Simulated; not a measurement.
## Run report: C₄H₇N, geometry relaxation

The run: geometry relaxation of C₄H₇N, SMILES CCCC#N. Method and program: HF/STO-3G, RHF.

The geometry comes from this level: PBE0-D4/def2-TZVP. Figures and captions count atoms from 1; the log counts them from 0 in places.

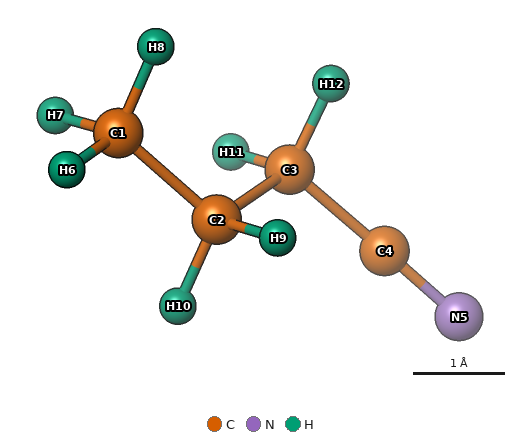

**Figure 1.** The structure as given in the input (ball-and-stick view, seen at a tilt; atoms are numbered from 1 in the order of the input). Bond lengths as drawn: C–C 1.45 to 1.53 Å, C–H 1.09 Å and C–N 1.15 Å.

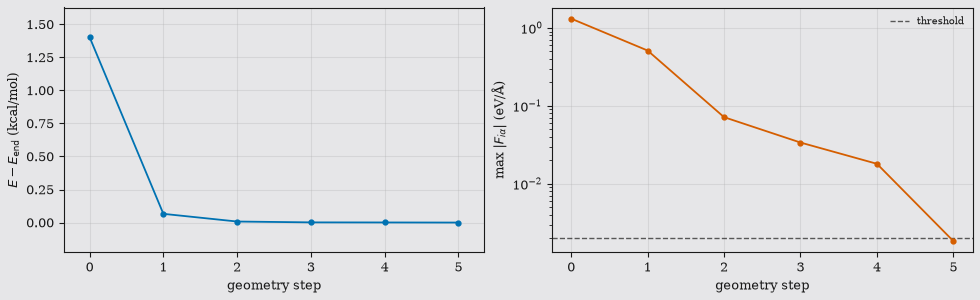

**Figure 2.** Progress of the relaxation, step by step (the first geometry is step 0 here and step 1 in the log).

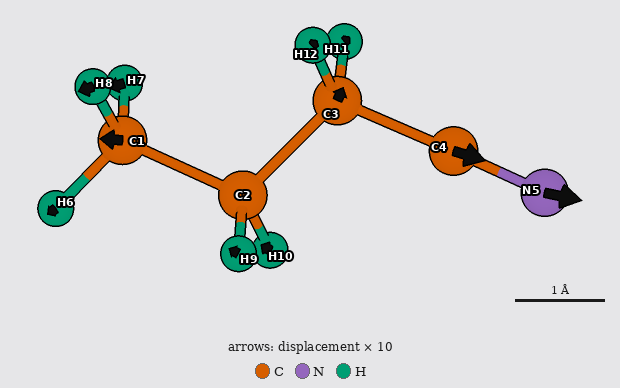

**Figure 3.** The starting structure with the displacements as black arrows, magnified 10 times (ball-and-stick view, seen at a tilt). The two geometries are laid on each other by the best rigid fit. The energy falls by 1.40 kcal/mol in 5 geometry steps. Largest force component: 1.3 eV/Å at the start, 0.0018 eV/Å at the end. The largest move after the best rigid fit is that of N5, 0.045 Å. Largest moves by element: N 0.045 Å, C 0.039 Å, H 0.020 Å. Distances before and after: C3–C4 1.453 → 1.492 Å, C1–C2 1.517 → 1.540 Å, C2–C3 1.529 → 1.550 Å, C1–H6 1.091 → 1.086 Å. (Atoms are counted from 1 in the order of the input.)

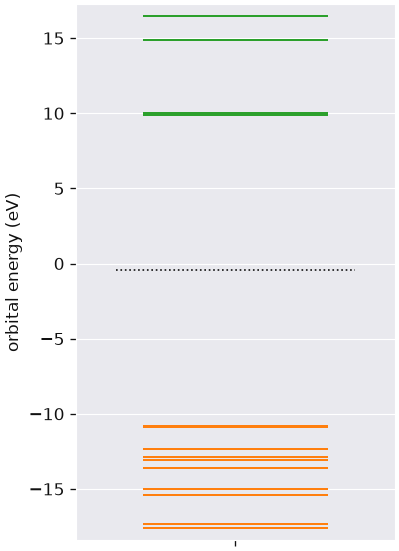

**Figure 4.** Orbital energies near the frontier; the dotted line parts filled from empty levels, and levels within 0.02 eV of each other stand side by side. Highest filled −10.78 eV, lowest empty 9.86 eV, 20.64 eV apart.

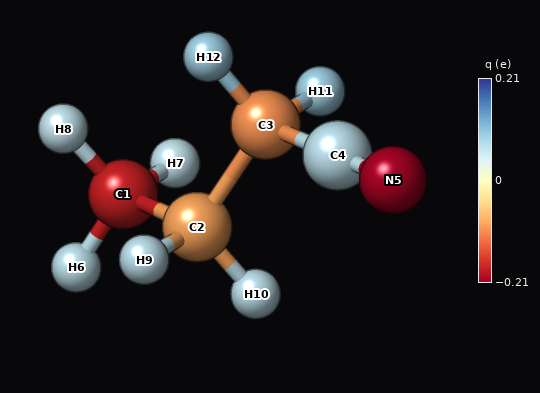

**Figure 5.** Mulliken charges, as the colour of each atom (ball-and-stick view, seen at a tilt; atoms are numbered from 1 in the order of the input). By element: C −0.18 to +0.07, N −0.20 and H +0.06 to +0.09 e.

These pictures come from the run below.

### Input file
```yaml
crystal:
  periodic: [false, false, false]
  atoms:
    - {symbol: C, position_ang: [-1.400080, -0.765820, 0.178720]}
    - {symbol: C, position_ang: [0.028630, -0.532330, -0.275300]}
    - {symbol: C, position_ang: [0.551920, 0.826760, 0.190420]}
    - {symbol: C, position_ang: [1.919870, 1.074960, -0.233460]}
    - {symbol: "N", position_ang: [3.002080, 1.250530, -0.579360]}
    - {symbol: H, position_ang: [-1.763120, -1.738010, -0.159170]}
    - {symbol: H, position_ang: [-2.073700, -0.002710, -0.220530]}
    - {symbol: H, position_ang: [-1.479590, -0.742180, 1.268960]}
    - {symbol: H, position_ang: [0.684200, -1.316720, 0.112070]}
    - {symbol: H, position_ang: [0.094770, -0.583450, -1.365290]}
    - {symbol: H, position_ang: [-0.078660, 1.632230, -0.199210]}
    - {symbol: H, position_ang: [0.513680, 0.896740, 1.282160]}
basis:
  gaussian: {orbitals: STO-3G}
hamiltonian: {xc: hf}
relax: {f_tol: 0.002}
output: {orbitals: {seedname: orbitals}}
```

Launch command:
```bash
dft run run.yaml --threads 1 --pin off --max-ram 3480MiB --events-out events.jsonl --progress --plain --runs-dir runs
```

### What the program printed
```
The last accepted step is kept in runs//last_step.txt (removed where the run ends without a failure and the disk answers)
Functional definition: HF
  name "HF"
  exchange = exact_x
  correlation = 0
486 factors; integrals over basis functions are off by at most 1.5e-5 eV
mean field evaluation 1: about -5640.5611 eV, gradient 3.5e1 eV
mean field evaluation 2: about -5640.7132 eV, gradient 3.5e1 eV
mean field evaluation 4: about -5644.4377 eV, gradient 2.6e0 eV
mean field evaluation 8: about -5644.4680 eV, gradient 4.7e-2 eV
mean field -5644.46803866 eV, -207.4303744629 hartree, gradient 4.2e-5 eV, S^2 0.000000; 0 other end points of the search recorded, 0 dependent functions left out
the calculation of the forces begins
reference -5644.46803866 eV, -207.4303744629 hartree; 19, 19 occupied and 13, 13 virtual orbitals, 486 factors
relax step   1: F+E_penalty+E_count = -5644.46803866 eV  Δ(F+E_penalty+E_count) = +0.000e0 eV  max|allowed force component| = 1.317e0 eV/Å  Δτ_max = 0.0000 Å  (24 SCF iters, accepted)
these checks for a lower state are left out or cut short: starts, cluster_reference, orbital_swaps, neighbouring_geometries, increment
486 factors; integrals over basis functions are off by at most 1.4e-5 eV
mean field evaluation 16: about -5644.5260 eV, gradient 9.4e-6 eV
mean field -5644.52601247 eV, -207.4325049610 hartree, gradient 9.4e-6 eV, S^2 0.000000; 0 other end points of the search recorded, 0 dependent functions left out
the calculation of the forces begins
reference -5644.52601247 eV, -207.4325049610 hartree; 19, 19 occupied and 13, 13 virtual orbitals, 486 factors
relax step   2: F+E_penalty+E_count = -5644.52601247 eV  Δ(F+E_penalty+E_count) = -5.797e-2 eV  max|allowed force component| = 5.131e-1 eV/Å  Δτ_max = 0.0415 Å  (27 SCF iters, accepted)
these checks for a lower state are left out or cut short: starts, cluster_reference, orbital_swaps, neighbouring_geometries, increment
486 factors; integrals over basis functions are off by at most 1.4e-5 eV
mean field -5644.52853459 eV, -207.4325976474 hartree, gradient 9.5e-6 eV, S^2 0.000000; 0 other end points of the search recorded, 0 dependent functions left out
the calculation of the forces begins
reference -5644.52853459 eV, -207.4325976474 hartree; 19, 19 occupied and 13, 13 virtual orbitals, 486 factors
relax step   3: F+E_penalty+E_count = -5644.52853459 eV  Δ(F+E_penalty+E_count) = -2.522e-3 eV  max|allowed force component| = 7.170e-2 eV/Å  Δτ_max = 0.0072 Å  (28 SCF iters, accepted)
these checks for a lower state are left out or cut short: starts, cluster_reference, orbital_swaps, neighbouring_geometries, increment
486 factors; integrals over basis functions are off by at most 1.4e-5 eV
mean field -5644.52881465 eV, -207.4326079395 hartree, gradient 9.6e-6 eV, S^2 0.000000; 0 other end points of the search recorded, 0 dependent functions left out
the calculation of the forces begins
reference -5644.52881465 eV, -207.4326079395 hartree; 19, 19 occupied and 13, 13 virtual orbitals, 486 factors
relax step   4: F+E_penalty+E_count = -5644.52881465 eV  Δ(F+E_penalty+E_count) = -2.801e-4 eV  max|allowed force component| = 3.387e-2 eV/Å  Δτ_max = 0.0038 Å  (28 SCF iters, accepted)
these checks for a lower state are left out or cut short: starts, cluster_reference, orbital_swaps, neighbouring_geometries, increment
486 factors; integrals over basis functions are off by at most 1.4e-5 eV
mean field evaluation 32: about -5644.3896 eV, gradient 2.3e-1 eV
mean field -5644.52884195 eV, -207.4326089427 hartree, gradient 9.6e-6 eV, S^2 0.000000; 0 other end points of the search recorded, 0 dependent functions left out
the calculation of the forces begins
reference -5644.52884195 eV, -207.4326089427 hartree; 19, 19 occupied and 13, 13 virtual orbitals, 486 factors
relax step   5: F+E_penalty+E_count = -5644.52884195 eV  Δ(F+E_penalty+E_count) = -2.730e-5 eV  max|allowed force component| = 1.807e-2 eV/Å  Δτ_max = 0.0006 Å  (29 SCF iters, accepted)
these checks for a lower state are left out or cut short: starts, cluster_reference, orbital_swaps, neighbouring_geometries, increment
486 factors; integrals over basis functions are off by at most 1.4e-5 eV
mean field -5644.52887409 eV, -207.4326101236 hartree, gradient 9.5e-6 eV, S^2 0.000000; 0 other end points of the search recorded, 0 dependent functions left out
the calculation of the forces begins
reference -5644.52887409 eV, -207.4326101236 hartree; 19, 19 occupied and 13, 13 virtual orbitals, 486 factors
relax step   6: F+E_penalty+E_count = -5644.52887409 eV  Δ(F+E_penalty+E_count) = -3.213e-5 eV  max|allowed force component| = 1.843e-3 eV/Å  Δτ_max = 0.0040 Å  (28 SCF iters, accepted)
486 factors; integrals over basis functions are off by at most 1.4e-5 eV
mean field -5644.52887409 eV, -207.4326101236 hartree, gradient 9.5e-6 eV, S^2 0.000000; 1 other end points of the search recorded, 0 dependent functions left out
the calculation of the forces begins
reference -5644.52887409 eV, -207.4326101236 hartree; 19, 19 occupied and 13, 13 virtual orbitals, 486 factors
Total energy: -5644.52887409 eV, -207.4326101236 hartree
Atom 0 at    -1.423973    -0.778200     0.182356 Å, force     0.000350     0.000096    -0.000093 eV/Å
Atom 1 at     0.026362    -0.536766    -0.277006 Å, force    -0.000567     0.001128     0.000788 eV/Å
Atom 2 at     0.551987     0.842342     0.197754 Å, force    -0.000180    -0.001412    -0.000632 eV/Å
Atom 3 at     1.956735     1.085498    -0.242609 Å, force     0.001843    -0.000014    -0.000692 eV/Å
Atom 4 at     3.043660     1.265697    -0.587281 Å, force    -0.001210     0.000195     0.000571 eV/Å
Atom 5 at    -1.768973    -1.748557    -0.161515 Å, force    -0.000254     0.000172     0.000207 eV/Å
Atom 6 at    -2.086650    -0.017506    -0.219619 Å, force     0.000077    -0.000012     0.000073 eV/Å
Atom 7 at    -1.493395    -0.754847     1.265875 Å, force    -0.000056     0.000016    -0.000085 eV/Å
Atom 8 at     0.672586    -1.318428     0.117685 Å, force     0.000501     0.000037     0.000365 eV/Å
Atom 9 at     0.081289    -0.583379    -1.362913 Å, force     0.000128     0.000438    -0.000375 eV/Å
Atom 10 at    -0.076378     1.640713    -0.198847 Å, force    -0.000132    -0.000589     0.000476 eV/Å
Atom 11 at     0.516750     0.903433     1.286129 Å, force    -0.000500    -0.000056    -0.000602 eV/Å
Dipole moment:    -0.641736    -0.149019     0.182337 e Å
```

### Trajectory as extended XYZ (Å, eV, eV/Å), 6 frames, from step=1 to step=6
```
12
Properties=species:S:1:pos:R:3:forces:R:3 step=1 energy=-5644.46804
C    -1.4001   -0.7658    0.1787   -1.3165  -0.2245   0.4138
C     0.0286   -0.5323   -0.2753    0.7692  -0.7312  -0.6693
C     0.5519    0.8268    0.1904   -1.2476   0.7927   0.8926
C     1.9199    1.0750   -0.2335    0.8907   0.0661  -0.3235
N     3.0021    1.2505   -0.5794    0.7063   0.1518  -0.2068
H    -1.7631   -1.7380   -0.1592    0.1433   0.2063   0.0456
H    -2.0737   -0.0027   -0.2205    0.2556  -0.1934   0.0884
H    -1.4796   -0.7422    1.2690    0.0932   0.0088  -0.3191
H     0.6842   -1.3167    0.1121   -0.1854   0.1358  -0.0088
H     0.0948   -0.5835   -1.3653   -0.1000   0.0297   0.2043
H    -0.0787    1.6322   -0.1992    0.0352  -0.1698   0.0407
H     0.5137    0.8967    1.2822   -0.0439  -0.0723  -0.1578
12
Properties=species:S:1:pos:R:3:forces:R:3 step=2 energy=-5644.52601
C    -1.4203   -0.7778    0.1809   -0.1999   0.0347   0.0971
C     0.0263   -0.5338   -0.2753    0.1740  -0.1650  -0.1515
C     0.5561    0.8421    0.1962   -0.3997   0.0744   0.1972
C     1.9529    1.0871   -0.2405    0.5131   0.0340  -0.1888
N     3.0410    1.2608   -0.5894   -0.2296  -0.0137   0.0854
H    -1.7691   -1.7478   -0.1614    0.0452   0.0102  -0.0130
H    -2.0848   -0.0174   -0.2197    0.0147  -0.0066  -0.0033
H    -1.4925   -0.7542    1.2646    0.0115  -0.0024  -0.0116
H     0.6724   -1.3174    0.1166   -0.0036   0.0159   0.0195
H     0.0827   -0.5839   -1.3612   -0.0096   0.0231   0.0050
H    -0.0782    1.6386   -0.1954    0.0358   0.0053  -0.0335
H     0.5134    0.9036    1.2846    0.0482  -0.0099  -0.0025
12
Properties=species:S:1:pos:R:3:forces:R:3 step=3 energy=-5644.52854
C    -1.4222   -0.7761    0.1825    0.0203  -0.0563  -0.0359
C     0.0285   -0.5376   -0.2781   -0.0488   0.0717   0.0551
C     0.5496    0.8430    0.1992    0.0307  -0.0280  -0.0262
C     1.9541    1.0857   -0.2416   -0.0241  -0.0029   0.0077
N     3.0407    1.2593   -0.5898    0.0365   0.0173  -0.0057
H    -1.7659   -1.7465   -0.1619   -0.0263  -0.0078   0.0066
H    -2.0849   -0.0159   -0.2196    0.0026   0.0082  -0.0055
H    -1.4920   -0.7532    1.2659    0.0075   0.0022   0.0066
H     0.6750   -1.3186    0.1171   -0.0008  -0.0004   0.0035
H     0.0838   -0.5835   -1.3640   -0.0027   0.0021  -0.0013
H    -0.0801    1.6404   -0.1973    0.0023  -0.0026  -0.0032
H     0.5133    0.9030    1.2876    0.0028  -0.0033  -0.0017
12
Properties=species:S:1:pos:R:3:forces:R:3 step=4 energy=-5644.52881
C    -1.4241   -0.7788    0.1820    0.0157   0.0123  -0.0001
C     0.0265   -0.5360   -0.2766    0.0013   0.0019   0.0004
C     0.5519    0.8434    0.1984   -0.0044  -0.0002   0.0018
C     1.9568    1.0868   -0.2421   -0.0339  -0.0303  -0.0019
N     3.0435    1.2618   -0.5896    0.0238   0.0166  -0.0010
H    -1.7686   -1.7492   -0.1621    0.0022  -0.0011  -0.0014
H    -2.0867   -0.0182   -0.2201   -0.0043   0.0006   0.0005
H    -1.4937   -0.7556    1.2655   -0.0035  -0.0005   0.0027
H     0.6731   -1.3172    0.1184    0.0009  -0.0026  -0.0026
H     0.0819   -0.5821   -1.3625    0.0013  -0.0032  -0.0012
H    -0.0770    1.6413   -0.1982    0.0007   0.0028   0.0020
H     0.5164    0.9039    1.2868    0.0001   0.0035   0.0008
12
Properties=species:S:1:pos:R:3:forces:R:3 step=5 energy=-5644.52884
C    -1.4237   -0.7784    0.1821    0.0018   0.0021   0.0003
C     0.0267   -0.5362   -0.2768    0.0004   0.0004   0.0000
C     0.5516    0.8430    0.1983   -0.0020   0.0051   0.0035
C     1.9563    1.0864   -0.2421    0.0010  -0.0181  -0.0097
N     3.0432    1.2622   -0.5892   -0.0012   0.0104   0.0059
H    -1.7683   -1.7488   -0.1620    0.0004   0.0000  -0.0002
H    -2.0865   -0.0178   -0.2200   -0.0008  -0.0002   0.0003
H    -1.4934   -0.7552    1.2656   -0.0008  -0.0001   0.0002
H     0.6732   -1.3176    0.1181    0.0001  -0.0004  -0.0007
H     0.0820   -0.5825   -1.3627    0.0003  -0.0006  -0.0001
H    -0.0772    1.6411   -0.1981    0.0004   0.0007   0.0002
H     0.5161    0.9038    1.2867    0.0003   0.0007   0.0002
12
Properties=species:S:1:pos:R:3:forces:R:3 step=6 energy=-5644.52887
C    -1.4240   -0.7782    0.1824    0.0003   0.0001  -0.0001
C     0.0264   -0.5368   -0.2770   -0.0006   0.0011   0.0008
C     0.5520    0.8423    0.1978   -0.0002  -0.0014  -0.0006
C     1.9567    1.0855   -0.2426    0.0018   0.0000  -0.0007
N     3.0437    1.2657   -0.5873   -0.0012   0.0002   0.0006
H    -1.7690   -1.7486   -0.1615   -0.0003   0.0002   0.0002
H    -2.0867   -0.0175   -0.2196    0.0001   0.0000   0.0001
H    -1.4934   -0.7548    1.2659   -0.0001   0.0000  -0.0001
H     0.6726   -1.3184    0.1177    0.0005   0.0000   0.0004
H     0.0813   -0.5834   -1.3629    0.0001   0.0004  -0.0004
H    -0.0764    1.6407   -0.1988   -0.0001  -0.0006   0.0005
H     0.5168    0.9034    1.2861   -0.0005  -0.0001  -0.0006
```

### Results in brief

- outcome: converged
- total energy: −207.432610 hartree
- basis functions: 32
- largest force: 0.002 eV/Å
- SCF solution under orbital rotations: stable
- HOMO: −10.78 eV
- LUMO: 9.86 eV
- dipole moment: 3.28 D
- hardware: 1 thread of Arm Neoverse V2, 24 GiB of memory available, shared host
- wall time: 4.2 s
- peak memory: 0.089 GiB
